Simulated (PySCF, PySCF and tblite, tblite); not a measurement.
**C8H13F: conformers and averaged spectra**

Which conformers does C8H13F (`FCC1CCC=CCC1`) populate, and what do their averaged NMR parameters look like?

Computed with tblite 0.8.0 (tight binding) and PySCF 2.14.0 (DFT, with response routines of our own); each step states its level. Atoms count from 0 throughout.

## Step 1: The molecule as given

22 atoms, charge 0, multiplicity 1; geometry from: MMFF94s geometry.

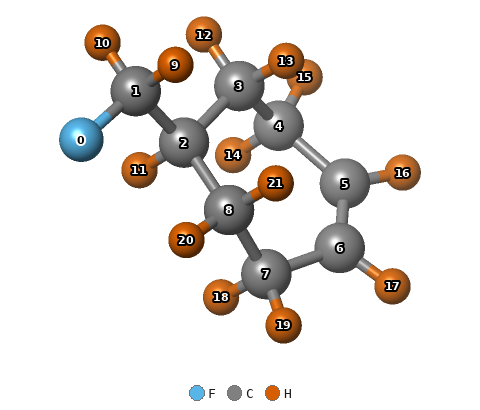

The starting geometry (fluorine blue, carbon grey, hydrogen orange), atoms numbered.

## Step 2: GFN2-xTB relaxation, conformer 1

The job: settings as JSON, then the geometry in Å.

```
{"job": {"xc": "GFN2-xTB", "basis": "xTB", "kind": "relax"}, "charge": 0, "multiplicity": 1}
F     -2.588500    -2.101400     0.160400
C     -2.368700    -0.774000     0.384900
C     -0.979800    -0.405700    -0.165100
C     -0.791800     1.123600    -0.043100
C      0.414100     1.667500    -0.784200
C      1.736700     1.363100    -0.172200
C      2.203500     0.146200     0.130000
C      1.486000    -1.143700    -0.086800
C      0.099300    -1.231400     0.548600
H     -2.427700    -0.611000     1.478900
H     -3.167300    -0.216300    -0.095400
H     -0.987500    -0.679700    -1.229600
H     -1.686500     1.620400    -0.425000
H     -0.727500     1.395800     1.022600
H      0.405500     1.342500    -1.833500
H      0.312000     2.763000    -0.813500
H      2.389200     2.222300     0.025400
H      3.201100     0.056400     0.558300
H      1.427400    -1.359400    -1.159300
H      2.099400    -1.944900     0.351700
H     -0.208600    -2.277900     0.539500
H      0.149500    -0.936000     1.606500
```

On the command line:

```sh
> OMP_NUM_THREADS=1 python ens_run.py task.json out
```

The driver reads the study from task.json and runs its stages one after another.

The program printed:

```text
step      E/eV     max force
  0    -774.92406    1.142
  1    -774.95562    0.848
  2    -774.96351    0.293
  3    -774.96776    0.171
  4    -774.97535    0.154
  5    -774.97762    0.110
  6    -774.97932    0.089
  7    -774.98043    0.086
  8    -774.98152    0.097
  9    -774.98241    0.074
 10    -774.98341    0.072
 11    -774.98457    0.072
 12    -774.98580    0.100
 13    -774.98686    0.085
 14    -774.98775    0.055
 15    -774.98864    0.068
 16    -774.98952    0.066
 17    -774.99022    0.064
 18    -774.99078    0.059
 19    -774.99143    0.063
 20    -774.99231    0.075
 21    -774.99338    0.078
 22    -774.99438    0.073
 23    -774.99513    0.067
 24    -774.99570    0.052
 25    -774.99618    0.042
 26    -774.99650    0.033
 27    -774.99650    0.033
 28    -774.99661    0.028
 29    -774.99679    0.025
 30    -774.99687    0.029
 31    -774.99700    0.030
 32    -774.99718    0.043
 33    -774.99739    0.047
 34    -774.99765    0.041
 35    -774.99789    0.033
 36    -774.99810    0.038
 37    -774.99829    0.044
 38    -774.99848    0.041
 39    -774.99866    0.031
 40    -774.99881    0.025
 41    -774.99895    0.029
 42    -774.99911    0.030
 43    -774.99928    0.030
 44    -774.99947    0.030
 45    -774.99969    0.030
 46    -774.99997    0.037
 47    -775.00030    0.042
 48    -775.00063    0.044
 49    -775.00096    0.039
 50    -775.00129    0.037
 51    -775.00164    0.040
 52    -775.00195    0.034
 53    -775.00216    0.030
 54    -775.00230    0.027
 55    -775.00241    0.022
 56    -775.00252    0.023
 57    -775.00261    0.021
 58    -775.00268    0.016
 59    -775.00273    0.017
 60    -775.00278    0.017
 61    -775.00284    0.015
 62    -775.00287    0.010
 63    -775.00289    0.010
 64    -775.00291    0.009
 65    -775.00292    0.009
 66    -775.00293    0.007
 67    -775.00294    0.007
 68    -775.00295    0.007
 69    -775.00297    0.006
 70    -775.00297    0.006
 71    -775.00298    0.007
 72    -775.00299    0.007
 73    -775.00300    0.007
 74    -775.00301    0.007
 75    -775.00302    0.006
 76    -775.00302    0.005
 77    -775.00302    0.003
```

Wall time 0.52 s (1 thread of Intel Xeon Platinum 8488C, shared host).

The energy fell by 0.079 eV, and the atoms moved 0.12 Å (root mean square).

GFN2-xTB relaxation, conformer 2:

The job: settings as JSON, then the geometry in Å.

```
{"job": {"xc": "GFN2-xTB", "basis": "xTB", "kind": "relax"}, "charge": 0, "multiplicity": 1}
F      2.906600    -0.421700    -0.693100
C      2.445500    -0.205400     0.564400
C      0.936400    -0.040000     0.566300
C      0.563700     1.209500    -0.281800
C     -0.886100     1.660500    -0.120300
C     -1.904800     0.796300    -0.809700
C     -2.050700    -0.520800    -0.646500
C     -1.230600    -1.398400     0.257900
C      0.279100    -1.330400     0.042600
H      2.947800     0.679200     0.970600
H      2.748300    -1.069400     1.182000
H      0.606300     0.125900     1.602400
H      1.197000     2.038100     0.057200
H      0.802500     1.025900    -1.334200
H     -1.154500     1.791300     0.931100
H     -0.963200     2.664300    -0.560300
H     -2.587000     1.314000    -1.473700
H     -2.856600    -1.022900    -1.187200
H     -1.494400    -1.198600     1.306400
H     -1.541100    -2.437300     0.068500
H      0.714700    -2.173700     0.576100
H      0.510700    -1.467200    -1.019500
```

The program printed:

```text
step      E/eV     max force
  0    -774.90155    0.852
  1    -774.93359    0.581
  2    -774.94294    0.279
  3    -774.94990    0.182
  4    -774.95567    0.094
  5    -774.95704    0.091
  6    -774.95888    0.060
  7    -774.95964    0.066
  8    -774.96039    0.069
  9    -774.96106    0.067
 10    -774.96198    0.073
 11    -774.96302    0.077
 12    -774.96419    0.069
 13    -774.96544    0.075
 14    -774.96690    0.088
 15    -774.96864    0.102
 16    -774.97040    0.103
 17    -774.97179    0.080
 18    -774.97275    0.061
 19    -774.97346    0.062
 20    -774.97421    0.078
 21    -774.97502    0.082
 22    -774.97570    0.064
 23    -774.97617    0.045
 24    -774.97657    0.041
 25    -774.97702    0.050
 26    -774.97751    0.053
 27    -774.97795    0.045
 28    -774.97833    0.041
 29    -774.97867    0.043
 30    -774.97897    0.037
 31    -774.97897    0.037
 32    -774.97909    0.024
 33    -774.97932    0.028
 34    -774.97941    0.032
 35    -774.97965    0.041
 36    -774.97995    0.041
 37    -774.98012    0.034
 38    -774.98031    0.031
 39    -774.98058    0.048
 40    -774.98098    0.060
 41    -774.98138    0.047
 42    -774.98169    0.043
 43    -774.98196    0.045
 44    -774.98226    0.050
 45    -774.98263    0.053
 46    -774.98303    0.049
 47    -774.98346    0.045
 48    -774.98392    0.049
 49    -774.98439    0.056
 50    -774.98480    0.045
 51    -774.98512    0.036
 52    -774.98541    0.035
 53    -774.98567    0.039
 54    -774.98584    0.028
 55    -774.98594    0.022
 56    -774.98602    0.020
 57    -774.98612    0.028
 58    -774.98624    0.031
 59    -774.98638    0.028
 60    -774.98653    0.028
 61    -774.98672    0.035
 62    -774.98693    0.040
 63    -774.98713    0.035
 64    -774.98726    0.021
 65    -774.98734    0.019
 66    -774.98742    0.022
 67    -774.98749    0.021
 68    -774.98754    0.012
 69    -774.98757    0.013
 70    -774.98760    0.014
 71    -774.98763    0.014
 72    -774.98765    0.009
 73    -774.98766    0.009
 74    -774.98768    0.011
 75    -774.98770    0.012
 76    -774.98772    0.010
 77    -774.98774    0.009
 78    -774.98776    0.011
 79    -774.98777    0.009
 80    -774.98778    0.006
 81    -774.98778    0.003
```

Run time: 0.54 s. Hardware: 1 thread of Intel Xeon Platinum 8488C, shared host.

Gain 0.086 eV; displacement 0.15 Å root mean square.

## Step 3: GFN2-xTB relaxation, conformer 3

The job: settings as JSON, then the geometry in Å.

```
{"job": {"xc": "GFN2-xTB", "basis": "xTB", "kind": "relax"}, "charge": 0, "multiplicity": 1}
F      2.850900    -1.641000     0.165100
C      2.228700    -0.643000    -0.549700
C      1.138200    -0.026400     0.320000
C      0.560900     1.216700    -0.411000
C     -0.741300     1.749900     0.193300
C     -1.974400     0.976100    -0.196900
C     -2.057600    -0.331400    -0.468900
C     -0.979200    -1.372300    -0.321600
C      0.087500    -1.076000     0.726600
H      1.839000    -1.084600    -1.459900
H      2.996900     0.088100    -0.799900
H      1.599500     0.309900     1.250800
H      1.313200     2.005300    -0.347800
H      0.423400     0.995000    -1.473200
H     -0.680600     1.851700     1.278000
H     -0.875000     2.770700    -0.191200
H     -2.874600     1.577400    -0.289600
H     -3.028800    -0.723100    -0.784400
H     -1.485100    -2.302200    -0.012400
H     -0.532600    -1.576900    -1.298800
H     -0.411600    -0.738400     1.656400
H      0.592200    -2.006000     0.987500
```

The program printed:

```text
step      E/eV     max force
  0    -774.87406    0.771
  1    -774.90018    0.640
  2    -774.90980    0.237
  3    -774.91638    0.193
  4    -774.92291    0.123
  5    -774.92506    0.118
  6    -774.92748    0.088
  7    -774.92878    0.069
  8    -774.93012    0.084
  9    -774.93146    0.100
 10    -774.93322    0.115
 11    -774.93523    0.119
 12    -774.93728    0.099
 13    -774.93889    0.081
 14    -774.93997    0.067
 15    -774.94080    0.066
 16    -774.94170    0.073
 17    -774.94266    0.074
 18    -774.94346    0.058
 19    -774.94400    0.048
 20    -774.94442    0.046
 21    -774.94489    0.059
 22    -774.94545    0.069
 23    -774.94601    0.051
 24    -774.94648    0.042
 25    -774.94682    0.031
 26    -774.94682    0.031
 27    -774.94696    0.027
 28    -774.94718    0.026
 29    -774.94725    0.026
 30    -774.94746    0.025
 31    -774.94761    0.030
 32    -774.94777    0.029
 33    -774.94794    0.034
 34    -774.94809    0.028
 35    -774.94820    0.021
 36    -774.94828    0.022
 37    -774.94836    0.021
 38    -774.94847    0.027
 39    -774.94857    0.027
 40    -774.94868    0.024
 41    -774.94878    0.027
 42    -774.94888    0.023
 43    -774.94897    0.019
 44    -774.94904    0.018
 45    -774.94911    0.018
 46    -774.94920    0.021
 47    -774.94929    0.022
 48    -774.94938    0.021
 49    -774.94947    0.022
 50    -774.94957    0.022
 51    -774.94970    0.022
 52    -774.94982    0.022
 53    -774.94991    0.020
 54    -774.95000    0.025
 55    -774.95011    0.027
 56    -774.95022    0.025
 57    -774.95031    0.017
 58    -774.95036    0.014
 59    -774.95039    0.012
 60    -774.95042    0.011
 61    -774.95044    0.009
 62    -774.95046    0.008
 63    -774.95047    0.007
 64    -774.95048    0.008
 65    -774.95050    0.008
 66    -774.95051    0.008
 67    -774.95052    0.007
 68    -774.95053    0.007
 69    -774.95054    0.008
 70    -774.95056    0.007
 71    -774.95057    0.009
 72    -774.95058    0.009
 73    -774.95059    0.008
 74    -774.95060    0.007
 75    -774.95061    0.006
 76    -774.95062    0.006
 77    -774.95062    0.007
 78    -774.95063    0.007
 79    -774.95064    0.007
 80    -774.95065    0.005
 81    -774.95065    0.005
 82    -774.95066    0.005
 83    -774.95066    0.004
 84    -774.95067    0.005
 85    -774.95067    0.005
 86    -774.95068    0.005
 87    -774.95068    0.005
 88    -774.95069    0.004
 89    -774.95069    0.005
 90    -774.95069    0.004
```

It took 0.6 s on 1 thread of Intel Xeon Platinum 8488C, shared host.

Relaxing gained 0.077 eV and moved the atoms by 0.10 Å on average (rms).

**GFN2-xTB relaxation, conformer 4**

The job: settings as JSON, then the geometry in Å.

```
{"job": {"xc": "GFN2-xTB", "basis": "xTB", "kind": "relax"}, "charge": 0, "multiplicity": 1}
F     -3.243400     0.389100     0.138200
C     -2.303600    -0.570600     0.041700
C     -0.988300    -0.056000     0.669200
C      0.063000    -1.153000     0.719400
C      0.843100    -1.395100    -0.559000
C      1.902000    -0.374300    -0.862300
C      1.942600     0.912900    -0.473100
C      0.872600     1.686500     0.245100
C     -0.553700     1.221700    -0.066600
H     -2.185500    -0.838300    -0.999800
H     -2.673900    -1.453500     0.588700
H     -1.232400     0.229800     1.703100
H      0.764600    -0.932100     1.548500
H     -0.414400    -2.102800     1.018500
H      1.349800    -2.352300    -0.463900
H      0.170700    -1.485400    -1.415000
H      2.762000    -0.748000    -1.418800
H      2.827900     1.484300    -0.723100
H      1.058000     1.686900     1.325600
H      0.956500     2.726500    -0.084800
H     -1.250900     2.038600     0.219100
H     -0.677000     1.104400    -1.151500
```

The program printed:

```text
step      E/eV     max force
  0    -774.84489    1.260
  1    -774.89036    1.081
  2    -774.90235    0.305
  3    -774.90693    0.188
  4    -774.91546    0.138
  5    -774.91814    0.124
  6    -774.92023    0.103
  7    -774.92148    0.082
  8    -774.92296    0.094
  9    -774.92455    0.105
 10    -774.92645    0.113
 11    -774.92835    0.106
 12    -774.93007    0.081
 13    -774.93145    0.083
 14    -774.93256    0.067
 15    -774.93358    0.075
 16    -774.93462    0.068
 17    -774.93568    0.082
 18    -774.93661    0.076
 19    -774.93733    0.062
 20    -774.93793    0.058
 21    -774.93854    0.061
 22    -774.93920    0.057
 23    -774.93976    0.045
 24    -774.94013    0.039
 25    -774.94013    0.039
 26    -774.94025    0.029
 27    -774.94048    0.028
 28    -774.94052    0.032
 29    -774.94060    0.033
 30    -774.94073    0.021
 31    -774.94080    0.020
 32    -774.94090    0.020
 33    -774.94100    0.025
 34    -774.94110    0.019
 35    -774.94117    0.016
 36    -774.94121    0.011
 37    -774.94125    0.013
 38    -774.94129    0.013
 39    -774.94132    0.012
 40    -774.94134    0.013
 41    -774.94137    0.012
 42    -774.94140    0.010
 43    -774.94143    0.013
 44    -774.94147    0.013
 45    -774.94150    0.017
 46    -774.94154    0.016
 47    -774.94158    0.015
 48    -774.94163    0.015
 49    -774.94168    0.017
 50    -774.94172    0.018
 51    -774.94176    0.017
 52    -774.94180    0.013
 53    -774.94184    0.014
 54    -774.94188    0.014
 55    -774.94192    0.014
 56    -774.94197    0.013
 57    -774.94201    0.014
 58    -774.94204    0.011
 59    -774.94207    0.012
 60    -774.94209    0.011
 61    -774.94211    0.009
 62    -774.94213    0.009
 63    -774.94214    0.009
 64    -774.94216    0.013
 65    -774.94219    0.014
 66    -774.94221    0.011
 67    -774.94223    0.009
 68    -774.94224    0.007
 69    -774.94225    0.007
 70    -774.94226    0.008
 71    -774.94227    0.009
 72    -774.94229    0.009
 73    -774.94230    0.009
 74    -774.94231    0.008
 75    -774.94233    0.007
 76    -774.94233    0.006
 77    -774.94234    0.006
 78    -774.94235    0.007
 79    -774.94236    0.005
 80    -774.94236    0.002
```

Run time: 0.51 s. Hardware: 1 thread of Intel Xeon Platinum 8488C, shared host.

The energy fell by 0.097 eV, and the atoms moved 0.08 Å (root mean square).

## Step 4: GFN2-xTB relaxation, conformer 5

The job: settings as JSON, then the geometry in Å.

```
{"job": {"xc": "GFN2-xTB", "basis": "xTB", "kind": "relax"}, "charge": 0, "multiplicity": 1}
F      2.695800    -1.096400     0.721300
C      1.861800    -0.003000     0.722400
C      1.137800     0.062700    -0.599400
C      0.320500    -1.192900    -0.920700
C     -0.695500    -1.641000     0.144500
C     -1.839800    -0.713800     0.424000
C     -1.853000     0.627200     0.508700
C     -0.733500     1.614000     0.350800
C      0.291500     1.334400    -0.747500
H      2.489500     0.875700     0.886600
H      1.194900    -0.105500     1.589300
H      1.897500     0.112300    -1.381600
H     -0.192300    -1.076900    -1.867800
H      1.032000    -2.030100    -1.057100
H     -1.135600    -2.571000    -0.222600
H     -0.200100    -1.896000     1.091500
H     -2.774200    -1.223500     0.636500
H     -2.809700     1.073900     0.781300
H     -1.203300     2.580100     0.115600
H     -0.242100     1.756400     1.321100
H     -0.222600     1.334100    -1.718900
H      0.969800     2.198900    -0.778600
```

The program printed:

```text
step      E/eV     max force
  0    -774.79792    1.166
  1    -774.82917    1.001
  2    -774.84176    0.228
  3    -774.84631    0.153
  4    -774.85052    0.106
  5    -774.85221    0.094
  6    -774.85376    0.060
  7    -774.85435    0.048
  8    -774.85489    0.052
  9    -774.85540    0.053
 10    -774.85593    0.049
 11    -774.85644    0.052
 12    -774.85704    0.063
 13    -774.85785    0.064
 14    -774.85883    0.066
 15    -774.85973    0.059
 16    -774.86043    0.060
 17    -774.86100    0.047
 18    -774.86151    0.056
 19    -774.86196    0.049
 20    -774.86239    0.052
 21    -774.86281    0.054
 22    -774.86319    0.041
 23    -774.86348    0.041
 24    -774.86372    0.035
 25    -774.86372    0.035
 26    -774.86385    0.034
 27    -774.86426    0.042
 28    -774.86436    0.042
 29    -774.86469    0.032
 30    -774.86490    0.049
 31    -774.86510    0.038
 32    -774.86530    0.042
 33    -774.86563    0.043
 34    -774.86605    0.047
 35    -774.86651    0.050
 36    -774.86691    0.053
 37    -774.86728    0.048
 38    -774.86767    0.045
 39    -774.86813    0.051
 40    -774.86861    0.051
 41    -774.86913    0.052
 42    -774.86980    0.057
 43    -774.87083    0.088
 44    -774.87229    0.105
 45    -774.87394    0.083
 46    -774.87564    0.099
 47    -774.87750    0.108
 48    -774.87987    0.146
 49    -774.88302    0.161
 50    -774.88627    0.117
 51    -774.88875    0.094
 52    -774.88997    0.112
 53    -774.89130    0.160
 54    -774.89316    0.098
 55    -774.89691    0.081
 56    -774.90074    0.154
 57    -774.90353    0.152
 58    -774.90597    0.114
 59    -774.90881    0.093
 60    -774.91066    0.086
 61    -774.91230    0.082
 62    -774.91397    0.094
 63    -774.91557    0.081
 64    -774.91684    0.096
 65    -774.91788    0.080
 66    -774.91874    0.061
 67    -774.91949    0.047
 68    -774.91995    0.047
 69    -774.92030    0.044
 70    -774.92060    0.050
 71    -774.92099    0.049
 72    -774.92140    0.037
 73    -774.92169    0.027
 74    -774.92185    0.024
 75    -774.92197    0.024
 76    -774.92212    0.027
 77    -774.92230    0.028
 78    -774.92248    0.027
 79    -774.92266    0.030
 80    -774.92285    0.031
 81    -774.92304    0.028
 82    -774.92321    0.027
 83    -774.92336    0.026
 84    -774.92350    0.025
 85    -774.92366    0.031
 86    -774.92381    0.030
 87    -774.92394    0.024
 88    -774.92404    0.019
 89    -774.92412    0.018
 90    -774.92418    0.016
 91    -774.92423    0.016
 92    -774.92429    0.017
 93    -774.92435    0.018
 94    -774.92442    0.016
 95    -774.92448    0.013
 96    -774.92453    0.016
 97    -774.92458    0.013
 98    -774.92463    0.017
 99    -774.92467    0.018
100    -774.92473    0.018
101    -774.92479    0.021
102    -774.92487    0.017
103    -774.92492    0.014
104    -774.92496    0.013
105    -774.92499    0.011
106    -774.92501    0.009
107    -774.92503    0.008
108    -774.92504    0.007
109    -774.92505    0.008
110    -774.92506    0.007
111    -774.92507    0.007
112    -774.92509    0.008
113    -774.92510    0.007
114    -774.92511    0.007
115    -774.92513    0.009
116    -774.92515    0.010
117    -774.92517    0.009
118    -774.92518    0.008
119    -774.92520    0.009
120    -774.92522    0.008
121    -774.92523    0.008
122    -774.92524    0.006
123    -774.92524    0.006
124    -774.92525    0.007
125    -774.92526    0.007
126    -774.92526    0.005
127    -774.92527    0.005
128    -774.92527    0.004
129    -774.92527    0.004
130    -774.92528    0.004
131    -774.92528    0.004
```

Run time: 0.87 s. Hardware: 1 thread of Intel Xeon Platinum 8488C, shared host.

The energy fell by 0.127 eV, and the atoms moved 0.38 Å (root mean square).

**GFN2-xTB relaxation, conformer 6**

The job: settings as JSON, then the geometry in Å.

```
{"job": {"xc": "GFN2-xTB", "basis": "xTB", "kind": "relax"}, "charge": 0, "multiplicity": 1}
F     -1.791200    -0.883100     1.741400
C     -2.309100    -0.328600     0.596300
C     -1.153900     0.107400    -0.311300
C     -0.372200     1.254100     0.342000
C      0.908400     1.639500    -0.376900
C      2.068700     0.714000    -0.184800
C      2.037500    -0.591000     0.107100
C      0.834000    -1.479200     0.182900
C     -0.308100    -1.093000    -0.760000
H     -2.940600     0.512100     0.896800
H     -2.939900    -1.086300     0.121800
H     -1.638000     0.516000    -1.217700
H     -1.028600     2.130400     0.410100
H     -0.131500     0.992700     1.390100
H      0.720600     1.782300    -1.454200
H      1.211600     2.624200     0.013400
H      3.053900     1.192500    -0.240000
H      2.985100    -1.103900     0.288700
H      1.157000    -2.484300    -0.115000
H      0.493900    -1.569200     1.222100
H      0.099700    -0.869700    -1.751000
H     -0.968000    -1.957300    -0.902500
```

The program printed:

```text
step      E/eV     max force
  0    -774.85210    0.913
  1    -774.87664    0.684
  2    -774.88531    0.257
  3    -774.89270    0.274
  4    -774.90252    0.142
  5    -774.90416    0.095
  6    -774.90617    0.091
  7    -774.90750    0.089
  8    -774.90901    0.100
  9    -774.91023    0.105
 10    -774.91171    0.102
 11    -774.91343    0.087
 12    -774.91525    0.097
 13    -774.91677    0.078
 14    -774.91800    0.097
 15    -774.91925    0.093
 16    -774.92051    0.077
 17    -774.92143    0.068
 18    -774.92198    0.049
 19    -774.92235    0.044
 20    -774.92269    0.046
 21    -774.92299    0.039
 22    -774.92299    0.039
 23    -774.92312    0.027
 24    -774.92332    0.039
 25    -774.92340    0.032
 26    -774.92356    0.052
 27    -774.92377    0.050
 28    -774.92393    0.032
 29    -774.92413    0.032
 30    -774.92427    0.026
 31    -774.92438    0.026
 32    -774.92448    0.022
 33    -774.92459    0.021
 34    -774.92466    0.018
 35    -774.92471    0.016
 36    -774.92474    0.015
 37    -774.92478    0.012
 38    -774.92480    0.010
 39    -774.92483    0.010
 40    -774.92486    0.015
 41    -774.92489    0.014
 42    -774.92491    0.009
 43    -774.92493    0.009
 44    -774.92494    0.010
 45    -774.92496    0.013
 46    -774.92498    0.009
 47    -774.92499    0.006
 48    -774.92500    0.007
 49    -774.92501    0.009
 50    -774.92502    0.010
 51    -774.92503    0.006
 52    -774.92504    0.006
 53    -774.92504    0.005
 54    -774.92505    0.005
 55    -774.92505    0.004
```

Run time: 0.36 s. Hardware: 1 thread of Intel Xeon Platinum 8488C, shared host.

The energy fell by 0.073 eV, and the atoms moved 0.07 Å (root mean square).

(Part 1 of 4 ends here.)
